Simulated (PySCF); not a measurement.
## Run report: SnCl2, polarizability calculation

System: SnCl2, SMILES [Cl][Sn][Cl].
Method: HF/ANO-RCC-MB, RHF, sfX2C (PySCF 2.14.0).

The geometry comes from this level: PBE0-D4/def2-TZVP.

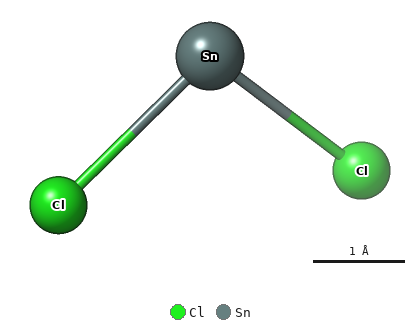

*The input geometry (ball-and-stick view, seen at a tilt). Sticks mark near contacts.*

Bond lengths as drawn: Cl–Sn 2.36 Å.

The input (job.py)
```python
import numpy
from pyscf import gto
from pyscf.prop.polarizability import rhf

mol = gto.M(
    atom=[
    ('Cl', (1.154200, 1.220700, 0.756000)),
    ('Sn', (-0.796900, 0.518900, -0.376600)),
    ('Cl', (-0.368200, -1.804500, -0.392600)),
],
    verbose=3,
    max_memory=1860,
    basis='ano-rcc-mb',
    charge=0,
)

myscf = mol.RHF()
myscf = myscf.x2c()
myscf.conv_tol = 1e-10
myscf.kernel()
if not myscf.converged:
    myscf = myscf.newton().run(myscf.mo_coeff, myscf.mo_occ)

e_final = myscf.e_tot
print('E = %.10f Eh' % e_final)
pol = rhf.Polarizability(myscf)
alpha = pol.polarizability()
print('isotropic polarizability %.4f bohr^3' % (numpy.trace(alpha) / 3))
alpha_w = pol.polarizability_with_freq(freq=0.0774)
beta = pol.hyper_polarizability()
```

Machine: 1 thread of Arm Neoverse V2, 24 GiB of memory available, shared host.

Run as:
```bash
OMP_NUM_THREADS=1 python job.py
```

Output
```
converged SCF energy = -7095.59758451332
E = -7095.5975845133 Eh
isotropic polarizability 39.5516 bohr^3
```

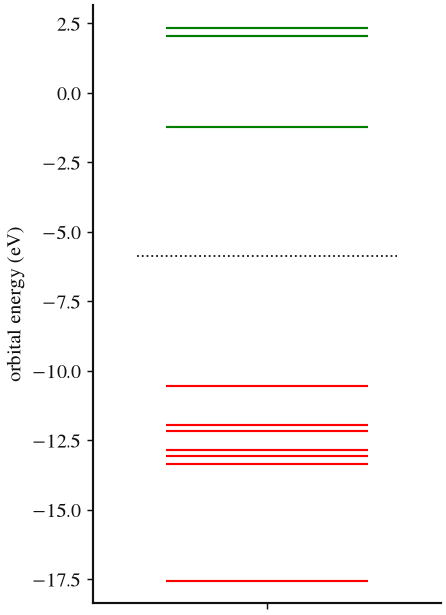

*Orbital energies near the frontier; the dotted line parts filled from empty levels, and levels within 0.02 eV of each other stand side by side.*

Highest filled −10.54 eV, lowest empty −1.25 eV, 9.29 eV apart.

Results in brief

| quantity | value |
| --- | --- |
| outcome | converged |
| total energy | −7095.597585 hartree |
| basis functions | 45 |
| HOMO | −10.54 eV |
| LUMO | −1.25 eV |
| dipole moment | 4.23 D |
| wall time | 8.4 s |
| peak memory | 0.15 GiB |
